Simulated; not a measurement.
# Atoms in GeF₂

GeF₂ (space group P3̄m1, No. 164); a = 3.526 Å and c = 3.842 Å. The picture shows the structure after relaxing cell and atoms with LDA.

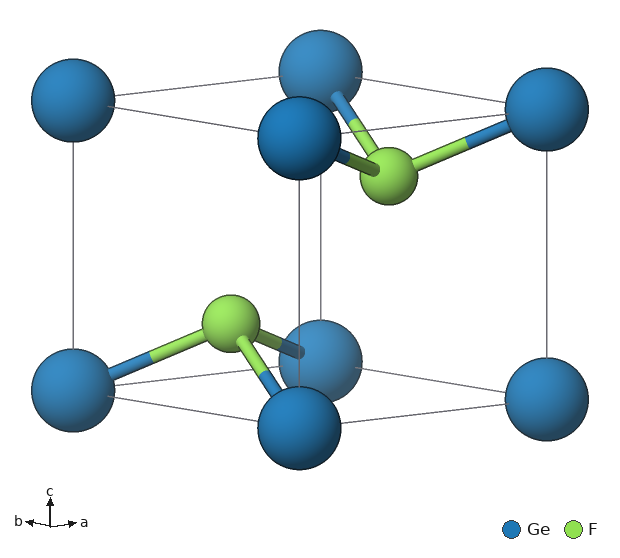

Thin lines mark the conventional cell.

Each Ge has six F neighbours, 2.24 Å away. Around each F lie three Ge, 2.24 Å away. The bonds drawn link the atoms into layers; none run from one layer to the next.

The conventional cell holds 1 formula unit in 41.4 Å³, which makes a density of 4.44 g/cm³. This arrangement was built for the calculation; it isn't taken from a measured crystal.

The run (cell relaxation, LDA, GeF2, 3 atoms, k-mesh 9×9×8, cutoff 420 eV) took 10 s on 2 threads of Arm Neoverse V1, shared host.
